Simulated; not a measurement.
**Run report: BH$_{2}$Cl, molecular dynamics (part 1 of 4)**

- system: BH$_{2}$Cl
- method: RKS PBE-D4/def2-SVP

It belongs to a series of runs on one base structure; here: dynamics from the start. Figures and captions count atoms from 1; the log counts them from 0 in places.

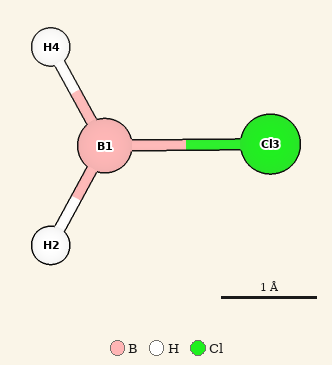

**Figure 1.** The starting structure (ball-and-stick view, seen at a tilt; atoms are numbered from 1 in the order of the input). Bond lengths as drawn: B–Cl 1.75 Å and B–H 1.21 Å.

**The input**
```yaml
crystal:
  periodic: [false, false, false]
  atoms:
    - { symbol: B, position_ang: [0.01409, 0.0, -0.008126] }
    - { symbol: H, position_ang: [0.055118, 0.0, 1.203453] }
    - { symbol: Cl, position_ang: [1.525735, 0.0, -0.880866] }
    - { symbol: H, position_ang: [-1.014643, 0.0, -0.649461] }
basis:
  gaussian: { orbitals: def2-SVP }
hamiltonian:
  xc: pbe
  dispersion: d4
md:
  timestep: 0.25
  n_steps: 150
  ensemble: nvt_nose_hoover
  temperature: 1500.0
  initial_velocities: maxwell_boltzmann
  seed: 473646
```

Machine: 1 thread of Arm Neoverse V1, 24 GiB of memory available, shared host.

Command:
```bash
dft run input.yaml --threads 1 --pin off --max-ram 2048MiB --backend cpu --events-out ev --progress --plain --runs-dir out
```

**The program's output**
```
Engine: dft, aarch64-unknown-linux-gnu
Functional definition: PBE
  parameter kappa = 0.804
  parameter beta = 0.06672455060314922
  exchange = pbe_x(kappa = kappa, mu = beta*pi^2/3)
  correlation = pbe_c(beta = beta)
465 factors; their error is unknown
mean field evaluation 1: about -13219.3337 eV, gradient 2.1e1 eV
mean field evaluation 2: about -13218.1509 eV, gradient 2.9e1 eV
mean field evaluation 4: about -13220.9222 eV, gradient 6.2e-1 eV
mean field evaluation 8: about -13220.9042 eV, gradient 8.4e-3 eV
mean field -13220.90423319 eV, -485.8592691190 hartree, gradient 2.3e-5 eV, S^2 0.000000; 0 other end points of the search recorded, 0 dependent functions left out
the calculation of the forces begins
reference -13220.90425717 eV, -485.8592700003 hartree; 12, 12 occupied and 30, 30 virtual orbitals, 465 factors
md step     0: t =     0.00 fs  T =  1500.0 K  F+E_penalty+E_count = -13220.94430301 eV  E_kin = 0.387780 eV  conserved = -13220.55652301 eV  (23 SCF iters)
these checks for a lower state are left out or cut short: starts, cluster_reference, orbital_swaps, neighbouring_geometries, increment
465 factors; their error is unknown
mean field evaluation 16: about -13220.9217 eV, gradient 6.4e-4 eV
mean field -13220.90271357 eV, -485.8592132740 hartree, gradient 5.7e-5 eV, S^2 0.000000; 0 other end points of the search recorded, 0 dependent functions left out
the calculation of the forces begins
reference -13220.90273752 eV, -485.8592141541 hartree; 12, 12 occupied and 30, 30 virtual orbitals, 465 factors
md step     1: t =     0.25 fs  T =  1494.1 K  F+E_penalty+E_count = -13220.94278525 eV  E_kin = 0.386266 eV  conserved = -13220.55651943 eV  (23 SCF iters)
[... from here on the SCF iterations and repeated set-up lines of each step are left out, up to the last step ...]
md step     2: t =     0.50 fs  T =  1475.8 K  F+E_penalty+E_count = -13220.93801862 eV  E_kin = 0.381512 eV  conserved = -13220.55650663 eV  (23 SCF iters)
md step     3: t =     0.75 fs  T =  1445.6 K  F+E_penalty+E_count = -13220.93020474 eV  E_kin = 0.373720 eV  conserved = -13220.55648468 eV  (23 SCF iters)
md step     4: t =     1.00 fs  T =  1405.0 K  F+E_penalty+E_count = -13220.91968708 eV  E_kin = 0.363233 eV  conserved = -13220.55645446 eV  (23 SCF iters)
md step     5: t =     1.25 fs  T =  1355.9 K  F+E_penalty+E_count = -13220.90693692 eV  E_kin = 0.350520 eV  conserved = -13220.55641769 eV  (23 SCF iters)
md step     6: t =     1.50 fs  T =  1300.3 K  F+E_penalty+E_count = -13220.89252612 eV  E_kin = 0.336151 eV  conserved = -13220.55637691 eV  (23 SCF iters)
md step     7: t =     1.75 fs  T =  1240.7 K  F+E_penalty+E_count = -13220.87708764 eV  E_kin = 0.320756 eV  conserved = -13220.55633529 eV  (23 SCF iters)
md step     8: t =     2.00 fs  T =  1179.7 K  F+E_penalty+E_count = -13220.86126666 eV  E_kin = 0.304976 eV  conserved = -13220.55629633 eV  (23 SCF iters)
md step     9: t =     2.25 fs  T =  1119.5 K  F+E_penalty+E_count = -13220.84566699 eV  E_kin = 0.289412 eV  conserved = -13220.55626331 eV  (23 SCF iters)
md step    10: t =     2.50 fs  T =  1062.1 K  F+E_penalty+E_count = -13220.83079971 eV  E_kin = 0.274572 eV  conserved = -13220.55623922 eV  (23 SCF iters)
md step    11: t =     2.75 fs  T =  1008.9 K  F+E_penalty+E_count = -13220.81703949 eV  E_kin = 0.260830 eV  conserved = -13220.55622585 eV  (24 SCF iters)
md step    12: t =     3.00 fs  T =   960.8 K  F+E_penalty+E_count = -13220.80459631 eV  E_kin = 0.248394 eV  conserved = -13220.55622380 eV  (24 SCF iters)
md step    13: t =     3.25 fs  T =   917.9 K  F+E_penalty+E_count = -13220.79350540 eV  E_kin = 0.237300 eV  conserved = -13220.55623240 eV  (25 SCF iters)
md step    14: t =     3.50 fs  T =   879.7 K  F+E_penalty+E_count = -13220.78363713 eV  E_kin = 0.227421 eV  conserved = -13220.55624979 eV  (24 SCF iters)
md step    15: t =     3.75 fs  T =   845.2 K  F+E_penalty+E_count = -13220.77472479 eV  E_kin = 0.218493 eV  conserved = -13220.55627322 eV  (25 SCF iters)
md step    16: t =     4.00 fs  T =   812.9 K  F+E_penalty+E_count = -13220.76640594 eV  E_kin = 0.210157 eV  conserved = -13220.55629952 eV  (24 SCF iters)
md step    17: t =     4.25 fs  T =   781.4 K  F+E_penalty+E_count = -13220.75827087 eV  E_kin = 0.202005 eV  conserved = -13220.55632547 eV  (26 SCF iters)
md step    18: t =     4.50 fs  T =   749.0 K  F+E_penalty+E_count = -13220.74991182 eV  E_kin = 0.193633 eV  conserved = -13220.55634823 eV  (25 SCF iters)
md step    19: t =     4.75 fs  T =   714.4 K  F+E_penalty+E_count = -13220.74096693 eV  E_kin = 0.184682 eV  conserved = -13220.55636561 eV  (23 SCF iters)
md step    20: t =     5.00 fs  T =   676.4 K  F+E_penalty+E_count = -13220.73115467 eV  E_kin = 0.174871 eV  conserved = -13220.55637621 eV  (26 SCF iters)
md step    21: t =     5.25 fs  T =   634.5 K  F+E_penalty+E_count = -13220.72029646 eV  E_kin = 0.164022 eV  conserved = -13220.55637943 eV  (25 SCF iters)
md step    22: t =     5.50 fs  T =   588.2 K  F+E_penalty+E_count = -13220.70832703 eV  E_kin = 0.152069 eV  conserved = -13220.55637540 eV  (25 SCF iters)
md step    23: t =     5.75 fs  T =   537.9 K  F+E_penalty+E_count = -13220.69529380 eV  E_kin = 0.139059 eV  conserved = -13220.55636479 eV  (25 SCF iters)
md step    24: t =     6.00 fs  T =   484.1 K  F+E_penalty+E_count = -13220.68134743 eV  E_kin = 0.125141 eV  conserved = -13220.55634881 eV  (25 SCF iters)
md step    25: t =     6.25 fs  T =   427.6 K  F+E_penalty+E_count = -13220.66672553 eV  E_kin = 0.110551 eV  conserved = -13220.55632853 eV  (25 SCF iters)
md step    26: t =     6.50 fs  T =   369.8 K  F+E_penalty+E_count = -13220.65173365 eV  E_kin = 0.095594 eV  conserved = -13220.55630535 eV  (25 SCF iters)
md step    27: t =     6.75 fs  T =   311.9 K  F+E_penalty+E_count = -13220.63672417 eV  E_kin = 0.080620 eV  conserved = -13220.55628078 eV  (25 SCF iters)
md step    28: t =     7.00 fs  T =   255.3 K  F+E_penalty+E_count = -13220.62207511 eV  E_kin = 0.066005 eV  conserved = -13220.55625596 eV  (25 SCF iters)
md step    29: t =     7.25 fs  T =   201.7 K  F+E_penalty+E_count = -13220.60817132 eV  E_kin = 0.052134 eV  conserved = -13220.55623195 eV  (25 SCF iters)
md step    30: t =     7.50 fs  T =   152.3 K  F+E_penalty+E_count = -13220.59538741 eV  E_kin = 0.039379 eV  conserved = -13220.55620958 eV  (21 SCF iters)
md step    31: t =     7.75 fs  T =   108.7 K  F+E_penalty+E_count = -13220.58407370 eV  E_kin = 0.028091 eV  conserved = -13220.55618965 eV  (19 SCF iters)
md step    32: t =     8.00 fs  T =    71.9 K  F+E_penalty+E_count = -13220.57454445 eV  E_kin = 0.018583 eV  conserved = -13220.55617264 eV  (20 SCF iters)
md step    33: t =     8.25 fs  T =    43.0 K  F+E_penalty+E_count = -13220.56706906 eV  E_kin = 0.011124 eV  conserved = -13220.55615893 eV  (20 SCF iters)
md step    34: t =     8.50 fs  T =    22.9 K  F+E_penalty+E_count = -13220.56186544 eV  E_kin = 0.005932 eV  conserved = -13220.55614879 eV  (16 SCF iters)
md step    35: t =     8.75 fs  T =    12.3 K  F+E_penalty+E_count = -13220.55909522 eV  E_kin = 0.003169 eV  conserved = -13220.55614238 eV  (16 SCF iters)
md step    36: t =     9.00 fs  T =    11.4 K  F+E_penalty+E_count = -13220.55886076 eV  E_kin = 0.002938 eV  conserved = -13220.55613981 eV  (16 SCF iters)
md step    37: t =     9.25 fs  T =    20.4 K  F+E_penalty+E_count = -13220.56120336 eV  E_kin = 0.005280 eV  conserved = -13220.55614110 eV  (16 SCF iters)
md step    38: t =     9.50 fs  T =    39.4 K  F+E_penalty+E_count = -13220.56610269 eV  E_kin = 0.010176 eV  conserved = -13220.55614623 eV  (16 SCF iters)
md step    39: t =     9.75 fs  T =    67.9 K  F+E_penalty+E_count = -13220.57347713 eV  E_kin = 0.017546 eV  conserved = -13220.55615510 eV  (17 SCF iters)
md step    40: t =    10.00 fs  T =   105.4 K  F+E_penalty+E_count = -13220.58318519 eV  E_kin = 0.027247 eV  conserved = -13220.55616758 eV  (18 SCF iters)
md step    41: t =    10.25 fs  T =   151.2 K  F+E_penalty+E_count = -13220.59502794 eV  E_kin = 0.039084 eV  conserved = -13220.55618345 eV  (24 SCF iters)
md step    42: t =    10.50 fs  T =   204.3 K  F+E_penalty+E_count = -13220.60875276 eV  E_kin = 0.052803 eV  conserved = -13220.55620241 eV  (20 SCF iters)
md step    43: t =    10.75 fs  T =   263.4 K  F+E_penalty+E_count = -13220.62405861 eV  E_kin = 0.068106 eV  conserved = -13220.55622404 eV  (27 SCF iters)
md step    44: t =    11.00 fs  T =   327.4 K  F+E_penalty+E_count = -13220.64060316 eV  E_kin = 0.084651 eV  conserved = -13220.55624783 eV  (26 SCF iters)
md step    45: t =    11.25 fs  T =   394.8 K  F+E_penalty+E_count = -13220.65801185 eV  E_kin = 0.102065 eV  conserved = -13220.55627295 eV  (25 SCF iters)
md step    46: t =    11.50 fs  T =   464.0 K  F+E_penalty+E_count = -13220.67588978 eV  E_kin = 0.119955 eV  conserved = -13220.55629860 eV  (25 SCF iters)
md step    47: t =    11.75 fs  T =   533.5 K  F+E_penalty+E_count = -13220.69383559 eV  E_kin = 0.137920 eV  conserved = -13220.55632373 eV  (25 SCF iters)
md step    48: t =    12.00 fs  T =   601.8 K  F+E_penalty+E_count = -13220.71145816 eV  E_kin = 0.155571 eV  conserved = -13220.55634725 eV  (25 SCF iters)
md step    49: t =    12.25 fs  T =   667.4 K  F+E_penalty+E_count = -13220.72839481 eV  E_kin = 0.172546 eV  conserved = -13220.55636769 eV  (25 SCF iters)
md step    50: t =    12.50 fs  T =   729.3 K  F+E_penalty+E_count = -13220.74433167 eV  E_kin = 0.188534 eV  conserved = -13220.55638386 eV  (25 SCF iters)
md step    51: t =    12.75 fs  T =   786.4 K  F+E_penalty+E_count = -13220.75902328 eV  E_kin = 0.203288 eV  conserved = -13220.55639452 eV  (25 SCF iters)
md step    52: t =    13.00 fs  T =   838.0 K  F+E_penalty+E_count = -13220.77231090 eV  E_kin = 0.216651 eV  conserved = -13220.55639857 eV  (24 SCF iters)
md step    53: t =    13.25 fs  T =   884.1 K  F+E_penalty+E_count = -13220.78413750 eV  E_kin = 0.228567 eV  conserved = -13220.55639566 eV  (25 SCF iters)
md step    54: t =    13.50 fs  T =   924.8 K  F+E_penalty+E_count = -13220.79455538 eV  E_kin = 0.239087 eV  conserved = -13220.55638562 eV  (24 SCF iters)
md step    55: t =    13.75 fs  T =   960.7 K  F+E_penalty+E_count = -13220.80372631 eV  E_kin = 0.248371 eV  conserved = -13220.55636912 eV  (25 SCF iters)
md step    56: t =    14.00 fs  T =   992.9 K  F+E_penalty+E_count = -13220.81191058 eV  E_kin = 0.256678 eV  conserved = -13220.55634757 eV  (25 SCF iters)
md step    57: t =    14.25 fs  T =  1022.5 K  F+E_penalty+E_count = -13220.81944449 eV  E_kin = 0.264342 eV  conserved = -13220.55632312 eV  (24 SCF iters)
md step    58: t =    14.50 fs  T =  1051.1 K  F+E_penalty+E_count = -13220.82670709 eV  E_kin = 0.271739 eV  conserved = -13220.55629850 eV  (23 SCF iters)
md step    59: t =    14.75 fs  T =  1080.2 K  F+E_penalty+E_count = -13220.83407829 eV  E_kin = 0.279246 eV  conserved = -13220.55627673 eV  (22 SCF iters)
md step    60: t =    15.00 fs  T =  1110.9 K  F+E_penalty+E_count = -13220.84189271 eV  E_kin = 0.287194 eV  conserved = -13220.55626076 eV  (23 SCF iters)
md step    61: t =    15.25 fs  T =  1144.3 K  F+E_penalty+E_count = -13220.85039490 eV  E_kin = 0.295827 eV  conserved = -13220.55625305 eV  (23 SCF iters)
md step    62: t =    15.50 fs  T =  1180.8 K  F+E_penalty+E_count = -13220.85970207 eV  E_kin = 0.305259 eV  conserved = -13220.55625520 eV  (23 SCF iters)
md step    63: t =    15.75 fs  T =  1220.2 K  F+E_penalty+E_count = -13220.86978004 eV  E_kin = 0.315457 eV  conserved = -13220.55626769 eV  (23 SCF iters)
md step    64: t =    16.00 fs  T =  1261.9 K  F+E_penalty+E_count = -13220.88043631 eV  E_kin = 0.326229 eV  conserved = -13220.55628976 eV  (23 SCF iters)
md step    65: t =    16.25 fs  T =  1304.5 K  F+E_penalty+E_count = -13220.89133175 eV  E_kin = 0.337238 eV  conserved = -13220.55631951 eV  (23 SCF iters)
md step    66: t =    16.50 fs  T =  1346.2 K  F+E_penalty+E_count = -13220.90200931 eV  E_kin = 0.348029 eV  conserved = -13220.55635421 eV  (22 SCF iters)
md step    67: t =    16.75 fs  T =  1385.1 K  F+E_penalty+E_count = -13220.91193575 eV  E_kin = 0.358073 eV  conserved = -13220.55639065 eV  (23 SCF iters)
md step    68: t =    17.00 fs  T =  1418.9 K  F+E_penalty+E_count = -13220.92055054 eV  E_kin = 0.366810 eV  conserved = -13220.55642566 eV  (23 SCF iters)
md step    69: t =    17.25 fs  T =  1445.6 K  F+E_penalty+E_count = -13220.92731522 eV  E_kin = 0.373706 eV  conserved = -13220.55645618 eV  (23 SCF iters)
md step    70: t =    17.50 fs  T =  1463.3 K  F+E_penalty+E_count = -13220.93175847 eV  E_kin = 0.378290 eV  conserved = -13220.55648000 eV  (23 SCF iters)
md step    71: t =    17.75 fs  T =  1470.7 K  F+E_penalty+E_count = -13220.93351095 eV  E_kin = 0.380193 eV  conserved = -13220.55649567 eV  (23 SCF iters)
md step    72: t =    18.00 fs  T =  1466.7 K  F+E_penalty+E_count = -13220.93232847 eV  E_kin = 0.379170 eV  conserved = -13220.55650253 eV  (23 SCF iters)
md step    73: t =    18.25 fs  T =  1451.0 K  F+E_penalty+E_count = -13220.92810261 eV  E_kin = 0.375111 eV  conserved = -13220.55650071 eV  (23 SCF iters)
md step    74: t =    18.50 fs  T =  1423.6 K  F+E_penalty+E_count = -13220.92085976 eV  E_kin = 0.368041 eV  conserved = -13220.55649092 eV  (23 SCF iters)
md step    75: t =    18.75 fs  T =  1385.2 K  F+E_penalty+E_count = -13220.91075072 eV  E_kin = 0.358109 eV  conserved = -13220.55647429 eV  (22 SCF iters)
md step    76: t =    19.00 fs  T =  1336.7 K  F+E_penalty+E_count = -13220.89803356 eV  E_kin = 0.345569 eV  conserved = -13220.55645204 eV  (23 SCF iters)
md step    77: t =    19.25 fs  T =  1279.5 K  F+E_penalty+E_count = -13220.88305316 eV  E_kin = 0.330764 eV  conserved = -13220.55642607 eV  (22 SCF iters)
md step    78: t =    19.50 fs  T =  1215.0 K  F+E_penalty+E_count = -13220.86621702 eV  E_kin = 0.314100 eV  conserved = -13220.55639760 eV  (25 SCF iters)
md step    79: t =    19.75 fs  T =  1145.1 K  F+E_penalty+E_count = -13220.84797341 eV  E_kin = 0.296023 eV  conserved = -13220.55636805 eV  (25 SCF iters)
md step    80: t =    20.00 fs  T =  1071.5 K  F+E_penalty+E_count = -13220.82878960 eV  E_kin = 0.276997 eV  conserved = -13220.55633858 eV  (25 SCF iters)
md step    81: t =    20.25 fs  T =   996.0 K  F+E_penalty+E_count = -13220.80913285 eV  E_kin = 0.257491 eV  conserved = -13220.55631017 eV  (22 SCF iters)
md step    82: t =    20.50 fs  T =   920.4 K  F+E_penalty+E_count = -13220.78945438 eV  E_kin = 0.237952 eV  conserved = -13220.55628373 eV  (25 SCF iters)
md step    83: t =    20.75 fs  T =   846.4 K  F+E_penalty+E_count = -13220.77017572 eV  E_kin = 0.218803 eV  conserved = -13220.55625985 eV  (25 SCF iters)
md step    84: t =    21.00 fs  T =   775.3 K  F+E_penalty+E_count = -13220.75167840 eV  E_kin = 0.200425 eV  conserved = -13220.55623895 eV  (26 SCF iters)
md step    85: t =    21.25 fs  T =   708.5 K  F+E_penalty+E_count = -13220.73429600 eV  E_kin = 0.183152 eV  conserved = -13220.55622150 eV  (26 SCF iters)
md step    86: t =    21.50 fs  T =   647.0 K  F+E_penalty+E_count = -13220.71830796 eV  E_kin = 0.167262 eV  conserved = -13220.55620767 eV  (26 SCF iters)
md step    87: t =    21.75 fs  T =   591.7 K  F+E_penalty+E_count = -13220.70393558 eV  E_kin = 0.152978 eV  conserved = -13220.55619762 eV  (25 SCF iters)
md step    88: t =    22.00 fs  T =   543.3 K  F+E_penalty+E_count = -13220.69133921 eV  E_kin = 0.140461 eV  conserved = -13220.55619147 eV  (25 SCF iters)
md step    89: t =    22.25 fs  T =   502.1 K  F+E_penalty+E_count = -13220.68061651 eV  E_kin = 0.129809 eV  conserved = -13220.55618926 eV  (25 SCF iters)
md step    90: t =    22.50 fs  T =   468.3 K  F+E_penalty+E_count = -13220.67180164 eV  E_kin = 0.121057 eV  conserved = -13220.55619100 eV  (25 SCF iters)
md step    91: t =    22.75 fs  T =   441.7 K  F+E_penalty+E_count = -13220.66486526 eV  E_kin = 0.114176 eV  conserved = -13220.55619666 eV  (25 SCF iters)
md step    92: t =    23.00 fs  T =   421.9 K  F+E_penalty+E_count = -13220.65971543 eV  E_kin = 0.109077 eV  conserved = -13220.55620615 eV  (25 SCF iters)
md step    93: t =    23.25 fs  T =   408.5 K  F+E_penalty+E_count = -13220.65619972 eV  E_kin = 0.105606 eV  conserved = -13220.55621945 eV  (26 SCF iters)
md step    94: t =    23.50 fs  T =   400.6 K  F+E_penalty+E_count = -13220.65410796 eV  E_kin = 0.103555 eV  conserved = -13220.55623599 eV  (25 SCF iters)
md step    95: t =    23.75 fs  T =   397.1 K  F+E_penalty+E_count = -13220.65317827 eV  E_kin = 0.102664 eV  conserved = -13220.55625549 eV  (25 SCF iters)
md step    96: t =    24.00 fs  T =   397.0 K  F+E_penalty+E_count = -13220.65310382 eV  E_kin = 0.102626 eV  conserved = -13220.55627738 eV  (25 SCF iters)
md step    97: t =    24.25 fs  T =   398.8 K  F+E_penalty+E_count = -13220.65354311 eV  E_kin = 0.103101 eV  conserved = -13220.55630088 eV  (25 SCF iters)
```

The PBE-D4/def2-SVP dynamics run behind this (4 atoms in its input) took 86 s of wall time on one thread of Arm Neoverse V1. The machine was shared with other jobs. The program was a development build.
